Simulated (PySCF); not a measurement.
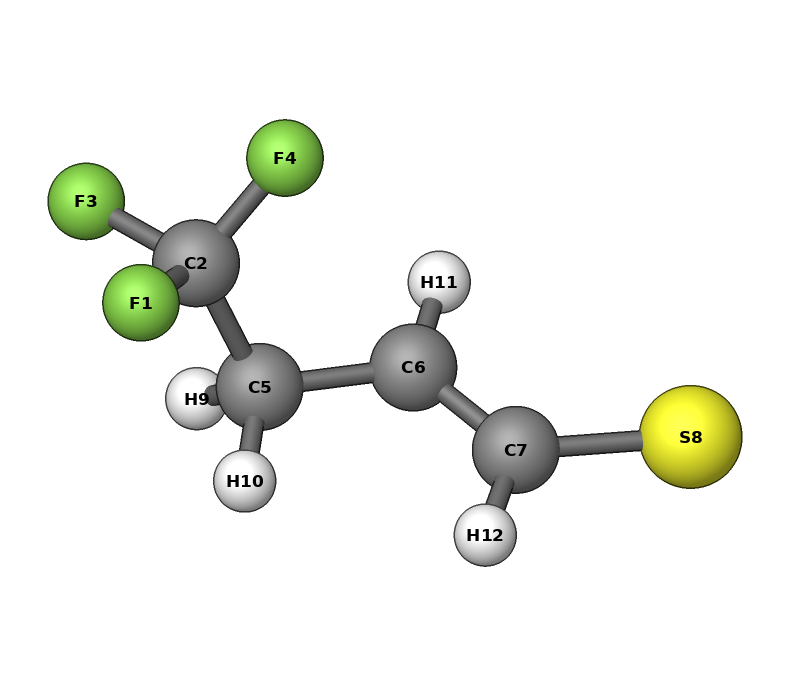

Charge −1, singlet. Geometry: an image of a reaction path computed with GFN2-xTB, not a minimum. Level of theory: GIAO PBE0/pcSseg-1 NMR shielding, non-relativistic, gas phase (PySCF 2.14.0). Principal shieldings σ11 ≤ σ22 ≤ σ33, span Ω = σ33 − σ11, skew κ = 3(σiso − σ22)/Ω.

Which C atom has the most anisotropic shielding?

C7, with a span of 237 ppm.

Give the shielding tensors of the C atoms.

```csv
atom,σ11,σ22,σ33,σiso,Ω,κ
C2,40.3,47.0,58.5,48.6,18.1,0.27
C5,119.9,134.1,166.4,140.1,46.5,0.39
C6,−14.0,136.7,144.7,89.1,158.6,−0.90
C7,−109.9,25.4,127.0,14.2,236.9,−0.14
```

Shieldings and span in ppm.

Time and hardware: the PBE0/pcSseg-1 NMR shielding run behind this (12 atoms in its input) took 16 s on one thread of Arm Neoverse V1, with a peak memory of 0.78 GiB. The host was shared with other jobs, which can slow a run.
